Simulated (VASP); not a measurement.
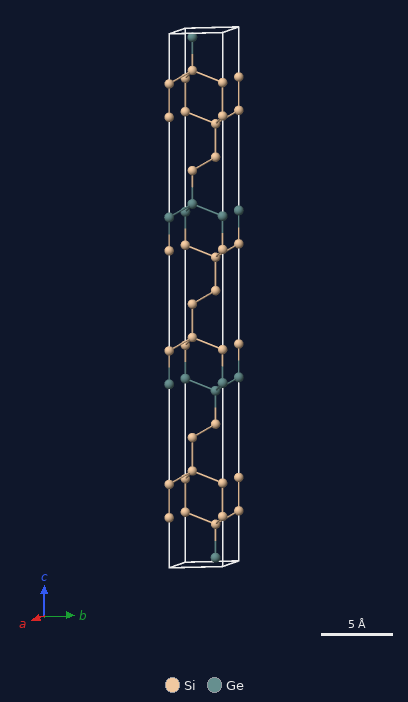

*The structure as given in the input (ball-and-stick view of the cell 3 times as large as that of the calculation, set on its symmetry axes, seen slightly off an axis). An atom can appear more than once, as a periodic image.*

**Geometry relaxation of GeSi₃ (part 1 of 3)**

GeSi₃ (R-3m, 8 atoms in the cell), computed with Kohn-Sham DFT of a periodic cell, PBE, VASP PAW PBE potentials, recommended (VASP 6.6.1).

The structure was built on a prototype by a generator; it need not be a known phase. The run did not end well.

**INCAR**
```
SYSTEM = Si3Ge
ALGO = Fast
EDIFF = 1E-4
EDIFFG = -0.08
ENCUT = 520
GGA = PE
IBRION = 2
ISIF = 3
ISMEAR = 0
LASPH = .True.
LCHARG = .False.
LREAL = .False.
LWAVE = .False.
NELM = 60
NSW = 24
PREC = Normal
SIGMA = 0.15
```

**KPOINTS**
```
k-points
0
Gamma
  5 5 5
  0 0 0
```

**POSCAR**
```
Si3Ge
1.0
    1.9410000000      1.1206368700     12.6786666700
   -1.9410000000      1.1206368700     12.6786666700
    0.0000000000     -2.2412737400     12.6786666700
Si Ge
6 2
Direct
    0.5937500000      0.5937500000      0.5937500000
    0.9062500000      0.9062500000      0.9062500000
    0.1562500000      0.1562500000      0.1562500000
    0.8437500000      0.8437500000      0.8437500000
    0.4062500000      0.4062500000      0.4062500000
    0.0937500000      0.0937500000      0.0937500000
    0.3437500000      0.3437500000      0.3437500000
    0.6562500000      0.6562500000      0.6562500000
```

Machine: 1 thread of AMD EPYC (Zen 3), 1656 GiB of memory available, shared host.

Launch command:
```bash
cat potpaw_PBE.64/Si/POTCAR potpaw_PBE.64/Ge_d/POTCAR > POTCAR
mpirun -np 1 vasp_std > vasp.out
```

**OSZICAR**
```
N       E                     dE             d eps       ncg     rms          rms(c)
DAV:   1     0.402581030510E+03    0.40258E+03   -0.23840E+04  1428   0.273E+03
DAV:   2     0.265546042446E+02   -0.37603E+03   -0.36646E+03  1194   0.712E+02
DAV:   3    -0.386620568264E+02   -0.65217E+02   -0.63944E+02  1450   0.167E+02
DAV:   4    -0.417766977040E+02   -0.31146E+01   -0.31032E+01  1416   0.443E+01
DAV:   5    -0.418655987630E+02   -0.88901E-01   -0.88865E-01  1533   0.773E+00    0.894E+00
RMM:   6    -0.414369392449E+02    0.42866E+00   -0.22601E-01  1377   0.240E+00    0.542E+00
RMM:   7    -0.412346077080E+02    0.20233E+00   -0.59519E-01  1382   0.357E+00    0.313E-01
RMM:   8    -0.412431471796E+02   -0.85395E-02   -0.67550E-02  1378   0.152E+00    0.164E-01
RMM:   9    -0.412452923016E+02   -0.21451E-02   -0.21663E-02  1614   0.835E-01    0.198E-01
RMM:  10    -0.412456708785E+02   -0.37858E-03   -0.35270E-03  1535   0.325E-01    0.347E-01
RMM:  11    -0.412458293371E+02   -0.15846E-03   -0.20140E-03  1139   0.204E-01    0.150E-01
RMM:  12    -0.412458684712E+02   -0.39134E-04   -0.55506E-04  1031   0.109E-01
   1 F= -.41245868E+02 E0= -.41245732E+02  d E =-.412459E+02
       N       E                     dE             d eps       ncg     rms          rms(c)
DAV:   1    -0.417559582425E+02   -0.51013E+00   -0.14061E+01  1575   0.479E+01    0.430E+00
RMM:   2    -0.414078187680E+02    0.34814E+00   -0.11402E+00  1470   0.110E+01    0.221E+00
RMM:   3    -0.412922032176E+02    0.11562E+00   -0.41538E-01  1480   0.609E+00    0.367E-01
RMM:   4    -0.412963329936E+02   -0.41298E-02   -0.13206E-01  1676   0.251E+00    0.367E-01
RMM:   5    -0.412976707498E+02   -0.13378E-02   -0.14951E-02  1675   0.812E-01    0.394E-01
RMM:   6    -0.413012060615E+02   -0.35353E-02   -0.10883E-02  1462   0.948E-01    0.868E-01
RMM:   7    -0.412977815254E+02    0.34245E-02   -0.44454E-02  1502   0.205E+00    0.376E-01
RMM:   8    -0.412967840537E+02    0.99747E-03   -0.21642E-03  1303   0.421E-01    0.149E-01
RMM:   9    -0.412966754186E+02    0.10864E-03   -0.43010E-04   932   0.177E-01    0.902E-02
RMM:  10    -0.412966982742E+02   -0.22856E-04   -0.94591E-05   702   0.103E-01
   2 F= -.41296698E+02 E0= -.41296575E+02  d E =-.508298E-01
       N       E                     dE             d eps       ncg     rms          rms(c)
DAV:   1    -0.413020143850E+02   -0.53390E-02   -0.34569E-01  1557   0.679E+00    0.717E-01
RMM:   2    -0.412920031149E+02    0.10011E-01   -0.28056E-02  1467   0.169E+00    0.368E-01
RMM:   3    -0.412887891989E+02    0.32139E-02   -0.10279E-02  1477   0.917E-01    0.647E-02
RMM:   4    -0.412888295899E+02   -0.40391E-04   -0.29115E-03  1501   0.394E-01    0.606E-02
RMM:   5    -0.412888538515E+02   -0.24262E-04   -0.39564E-04   873   0.145E-01
   3 F= -.41288854E+02 E0= -.41288710E+02  d E =-.429854E-01
       N       E                     dE             d eps       ncg     rms          rms(c)
DAV:   1    -0.413034817036E+02   -0.14652E-01   -0.23044E-01  1692   0.536E+00    0.537E-01
RMM:   2    -0.412975098385E+02    0.59719E-02   -0.14536E-02  1463   0.121E+00    0.277E-01
RMM:   3    -0.412955737108E+02    0.19361E-02   -0.59096E-03  1474   0.686E-01    0.576E-02
RMM:   4    -0.412955852113E+02   -0.11500E-04   -0.14471E-03  1286   0.300E-01    0.504E-02
RMM:   5    -0.412956023357E+02   -0.17124E-04   -0.28617E-04   844   0.130E-01
   4 F= -.41295602E+02 E0= -.41295469E+02  d E =-.497339E-01
       N       E                     dE             d eps       ncg     rms          rms(c)
DAV:   1    -0.414449012388E+02   -0.14932E+00   -0.24248E+00  1561   0.195E+01    0.218E+00
RMM:   2    -0.413484296325E+02    0.96472E-01   -0.18747E-01  1489   0.453E+00    0.111E+00
RMM:   3    -0.413174469844E+02    0.30983E-01   -0.83132E-02  1483   0.265E+00    0.208E-01
RMM:   4    -0.413173997197E+02    0.47265E-04   -0.18218E-02  1576   0.104E+00    0.215E-01
RMM:   5    -0.413177285864E+02   -0.32887E-03   -0.34289E-03  1517   0.388E-01    0.232E-01
RMM:   6    -0.413182229759E+02   -0.49439E-03   -0.20011E-03  1434   0.409E-01    0.369E-01
RMM:   7    -0.413203985458E+02   -0.21756E-02   -0.28200E-02  1786   0.163E+00    0.667E-01
RMM:   8    -0.413177660200E+02    0.26325E-02   -0.41557E-03  1400   0.634E-01    0.268E-01
RMM:   9    -0.413173789128E+02    0.38711E-03   -0.29113E-03  1407   0.468E-01    0.180E-02
RMM:  10    -0.413174396554E+02   -0.60743E-04   -0.53443E-04  1081   0.223E-01
   5 F= -.41317440E+02 E0= -.41317162E+02  d E =-.218373E-01
       N       E                     dE             d eps       ncg     rms          rms(c)
DAV:   1    -0.415148087198E+02   -0.19743E+00   -0.43435E+00  1561   0.261E+01    0.296E+00
RMM:   2    -0.413369346761E+02    0.17787E+00   -0.34435E-01  1491   0.613E+00    0.151E+00
RMM:   3    -0.412804863150E+02    0.56448E-01   -0.14784E-01  1480   0.351E+00    0.290E-01
RMM:   4    -0.412802998358E+02    0.18648E-03   -0.32089E-02  1581   0.140E+00    0.298E-01
RMM:   5    -0.412808804045E+02   -0.58057E-03   -0.61205E-03  1621   0.513E-01    0.310E-01
RMM:   6    -0.412818925729E+02   -0.10122E-02   -0.35294E-03  1452   0.575E-01    0.530E-01
RMM:   7    -0.412810082196E+02    0.88435E-03   -0.19783E-02  1543   0.146E+00    0.320E-01
RMM:   8    -0.412804998473E+02    0.50837E-03   -0.78206E-04  1195   0.258E-01    0.188E-01
RMM:   9    -0.412803458184E+02    0.15403E-03   -0.20120E-04   745   0.151E-01    0.117E-01
RMM:  10    -0.412803652603E+02   -0.19442E-04   -0.51834E-05   736   0.819E-02
   6 F= -.41280365E+02 E0= -.41279640E+02  d E =0.152371E-01
       N       E                     dE             d eps       ncg     rms          rms(c)
DAV:   1    -0.413805413163E+02   -0.10020E+00   -0.14545E+00  1526   0.161E+01    0.160E+00
RMM:   2    -0.413279859990E+02    0.52555E-01   -0.10340E-01  1484   0.344E+00    0.827E-01
RMM:   3    -0.413106442956E+02    0.17342E-01   -0.51030E-02  1485   0.215E+00    0.145E-01
RMM:   4    -0.413106346260E+02    0.96697E-05   -0.11228E-02  1590   0.798E-01    0.153E-01
RMM:   5    -0.413108200318E+02   -0.18541E-03   -0.20299E-03  1329   0.299E-01    0.166E-01
RMM:   6    -0.413110176928E+02   -0.19766E-03   -0.96775E-04  1324   0.271E-01    0.264E-01
RMM:   7    -0.413112919597E+02   -0.27427E-03   -0.78602E-03  1576   0.835E-01    0.348E-01
RMM:   8    -0.413108218976E+02    0.47006E-03   -0.38426E-04   983   0.139E-01    0.212E-01
RMM:   9    -0.413105896795E+02    0.23222E-03   -0.11399E-03  1271   0.275E-01    0.610E-03
RMM:  10    -0.413106149744E+02   -0.25295E-04   -0.18669E-04   748   0.129E-01
   7 F= -.41310615E+02 E0= -.41310216E+02  d E =-.150126E-01
       N       E                     dE             d eps       ncg     rms          rms(c)
DAV:   1    -0.413359686506E+02   -0.25379E-01   -0.36594E-01  1491   0.790E+00    0.845E-01
RMM:   2    -0.413214259283E+02    0.14543E-01   -0.28120E-02  1482   0.178E+00    0.434E-01
RMM:   3    -0.413167143635E+02    0.47116E-02   -0.13676E-02  1482   0.110E+00    0.751E-02
RMM:   4    -0.413167047925E+02    0.95710E-05   -0.29748E-03  1481   0.411E-01    0.797E-02
RMM:   5    -0.413167453071E+02   -0.40515E-04   -0.48884E-04   906   0.159E-01
   8 F= -.41316745E+02 E0= -.41316425E+02  d E =-.211430E-01
       N       E                     dE             d eps       ncg     rms          rms(c)
DAV:   1    -0.413204387990E+02   -0.37340E-02   -0.99783E-02  1498   0.412E+00    0.514E-01
RMM:   2    -0.413157103413E+02    0.47285E-02   -0.96656E-03  1480   0.105E+00    0.262E-01
RMM:   3    -0.413144383855E+02    0.12720E-02   -0.44598E-03  1473   0.643E-01    0.314E-02
RMM:   4    -0.413144173487E+02    0.21037E-04   -0.76851E-04  1140   0.228E-01
   9 F= -.41314417E+02 E0= -.41314062E+02  d E =-.188150E-01
       N       E                     dE             d eps       ncg     rms          rms(c)
DAV:   1    -0.413175614590E+02   -0.31231E-02   -0.32384E-02  1554   0.230E+00    0.248E-01
RMM:   2    -0.413163087826E+02    0.12527E-02   -0.25982E-03  1430   0.547E-01    0.125E-01
RMM:   3    -0.413159606826E+02    0.34810E-03   -0.12214E-03  1336   0.339E-01    0.191E-02
RMM:   4    -0.413159476509E+02    0.13032E-04   -0.20212E-04   754   0.121E-01
  10 F= -.41315948E+02 E0= -.41315613E+02  d E =-.203453E-01
       N       E                     dE             d eps       ncg     rms          rms(c)
DAV:   1    -0.413163109537E+02   -0.35027E-03   -0.16415E-03  1441   0.541E-01    0.586E-02
RMM:   2    -0.413162465386E+02    0.64415E-04   -0.10934E-04   613   0.105E-01
  11 F= -.41316247E+02 E0= -.41315921E+02  d E =-.206442E-01
       N       E                     dE             d eps       ncg     rms          rms(c)
DAV:   1    -0.413165535296E+02   -0.24258E-03   -0.14906E-03  1353   0.534E-01    0.583E-02
RMM:   2    -0.413164803820E+02    0.73148E-04   -0.77193E-05   610   0.138E-01
  12 F= -.41316480E+02 E0= -.41316161E+02  d E =-.208780E-01
       N       E                     dE             d eps       ncg     rms          rms(c)
DAV:   1    -0.413894898876E+02   -0.72936E-01   -0.17691E+00  1575   0.160E+01    0.161E+00
RMM:   2    -0.413393256196E+02    0.50164E-01   -0.13906E-01  1464   0.385E+00    0.828E-01
RMM:   3    -0.413224270222E+02    0.16899E-01   -0.51701E-02  1485   0.209E+00    0.148E-01
RMM:   4    -0.413227241331E+02   -0.29711E-03   -0.14842E-02  1641   0.879E-01    0.144E-01
```

**Parts of OUTCAR**
```
SYSTEM = Si3Ge
   EDIFF = 1E-4
   EDIFFG = -0.08
   ENCUT = 520
   GGA = PE
   IBRION = 2
   ISIF = 3
   ISMEAR = 0
   LASPH = .True.
   LREAL = .False.
   NELM = 60
   NSW = 24
   PREC = Normal

 ion  position               nearest neighbor table
   1  0.594  0.594  0.594-   2 2.38   2 2.38   2 2.38   8 2.38
   2  0.906  0.906  0.906-   1 2.38   1 2.38   1 2.38   4 2.38
   3  0.156  0.156  0.156-   4 2.38   4 2.38   4 2.38   6 2.38
   4  0.844  0.844  0.844-   3 2.38   3 2.38   3 2.38   2 2.38
   5  0.406  0.406  0.406-   6 2.38   6 2.38   6 2.38   7 2.38
   6  0.094  0.094  0.094-   5 2.38   5 2.38   5 2.38   3 2.38
   7  0.344  0.344  0.344-   8 2.38   8 2.38   8 2.38   5 2.38
   8  0.656  0.656  0.656-   7 2.38   7 2.38   7 2.38   1 2.38

  LATTYP: Found a trigonal (rhomboedric) cell.
 ALAT       =    12.8752435520
 COS(alpha) =     0.9545462040

  Lattice vectors:

 A1 = (   1.9410000000,   1.1206368700,  12.6786666700)
 A2 = (  -1.9410000000,   1.1206368700,  12.6786666700)
 A3 = (   0.0000000000,  -2.2412737400,  12.6786666700)

Analysis of symmetry for initial positions (statically):
=====================================================================
 Subroutine PRICEL returns:
 Original cell was already a primitive cell.

 Routine SETGRP: Setting up the symmetry group for a
 trigonal (rhombohedral) supercell.

 Subroutine GETGRP returns: Found 12 space group operations
 (whereof 12 operations were pure point group operations)
 out of a pool of 12 trial point group operations.

The static configuration has the point symmetry D_3d.

Analysis of symmetry for dynamics (positions and initial velocities):
=====================================================================
 Subroutine PRICEL returns:
 Original cell was already a primitive cell.

 Routine SETGRP: Setting up the symmetry group for a
 trigonal (rhombohedral) supercell.

 Subroutine GETGRP returns: Found 12 space group operations
 (whereof 12 operations were pure point group operations)
 out of a pool of 12 trial point group operations.

The dynamic configuration has the point symmetry D_3d.

 Subroutine INISYM returns: Found 12 space group operations
 (whereof 12 operations are pure point group operations),
 and found     1 'primitive' translations

----------------------------------------------------------------------------------------

                                     Primitive cell

  volume of cell :     165.4685

  direct lattice vectors                    reciprocal lattice vectors
     1.941000000  1.120636870 12.678666670     0.257599176  0.148724954  0.026290882
    -1.941000000  1.120636870 12.678666670    -0.257599176  0.148724954  0.026290882
     0.000000000 -2.241273740 12.678666670     0.000000000 -0.297449908  0.026290882

  length of vectors
    12.875243552 12.875243552 12.875243551     0.298609540  0.298609540  0.298609541

  position of ions in fractional coordinates (direct lattice)
     0.593750000  0.593750000  0.593750000
     0.906250000  0.906250000  0.906250000
     0.156250000  0.156250000  0.156250000
     0.843750000  0.843750000  0.843750000
     0.406250000  0.406250000  0.406250000
     0.093750000  0.093750000  0.093750000
     0.343750000  0.343750000  0.343750000
     0.656250000  0.656250000  0.656250000

  ion indices of the primitive-cell ions
   primitive index   ion index
                 1           1
                 2           2
                 3           3
                 4           4
                 5           5
                 6           6
                 7           7
                 8           8

----------------------------------------------------------------------------------------

 KPOINTS: k-points

Automatic generation of k-mesh.
 Grid dimensions read from file:
 generate k-points for:    5    5    5

 Generating k-lattice:

  Cartesian coordinates                     Fractional coordinates (reciprocal lattice)
     0.051519835  0.029744991  0.005258176     0.200000000  0.000000000  0.000000000
    -0.051519835  0.029744991  0.005258176     0.000000000  0.200000000  0.000000000
     0.000000000 -0.059489982  0.005258176     0.000000000  0.000000000  0.200000000

  Length of vectors
     0.059721908  0.059721908  0.059721908

  Shift w.r.t. Gamma in fractional coordinates (k-lattice)
     0.000000000  0.000000000  0.000000000
```

The PBE cell relaxation behind this (8 atoms in its input) was stopped at its time limit after 68 min of wall time on one MPI rank of AMD EPYC 7R13 (Zen 3). The machine was shared with other jobs.
